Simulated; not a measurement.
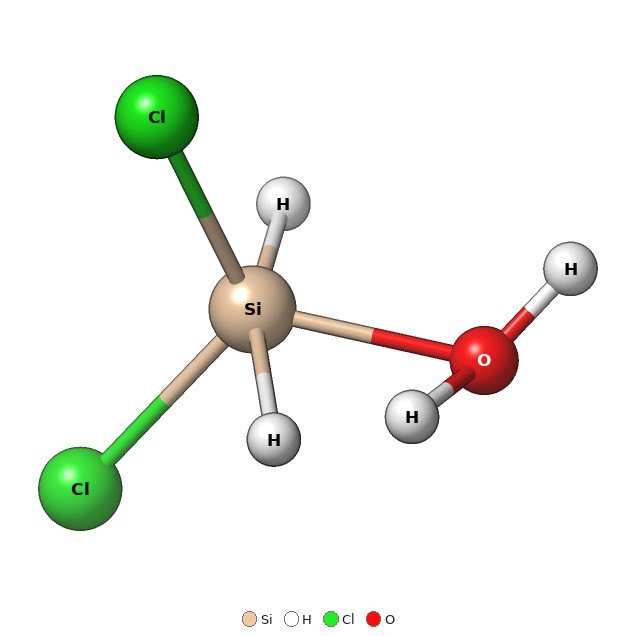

Computed geometry: PBE0-D4/def2-TZVP saddle-point search. Properties computed with RKS PBE0-D4/def2-TZVP.

Predict the main results.

The species is Cl₂H₄OSi.
- dipole moment: 3.56 D

The run behind this (8 atoms in its input) needed 76 s on 4 threads (processor not recorded). The program was a development build.
